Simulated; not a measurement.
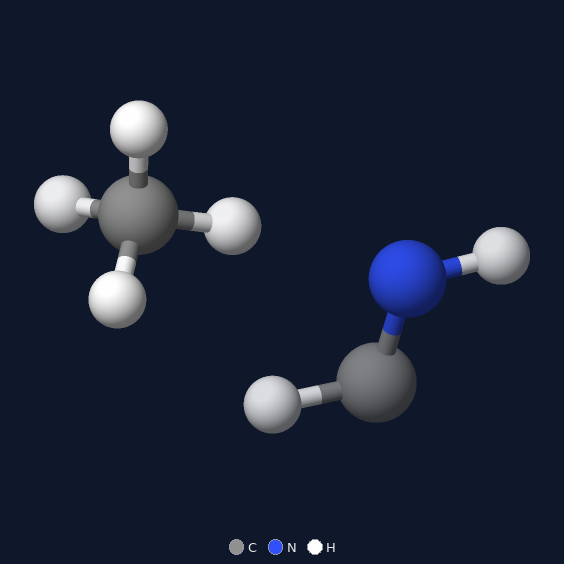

Source: calculation with the program.

The picture shows a molecular structure as a ball-and-stick model. Every bond is drawn as one stick, whatever its order.

Charge −1, singlet.

What does the picture show?

Formula C2H6N(-). Judged by distances it falls into 2 fragments: CH2N, CH4. The point group is Cs. Coordination: 1 C bent; 1 N bent; 1 C tetrahedral.

The PBE0-D4/def2-TZVPD run behind this (9 atoms in its input) took 71 s (wall time) on 2 threads of Arm Neoverse V2. The host was shared, and the program was a development build.
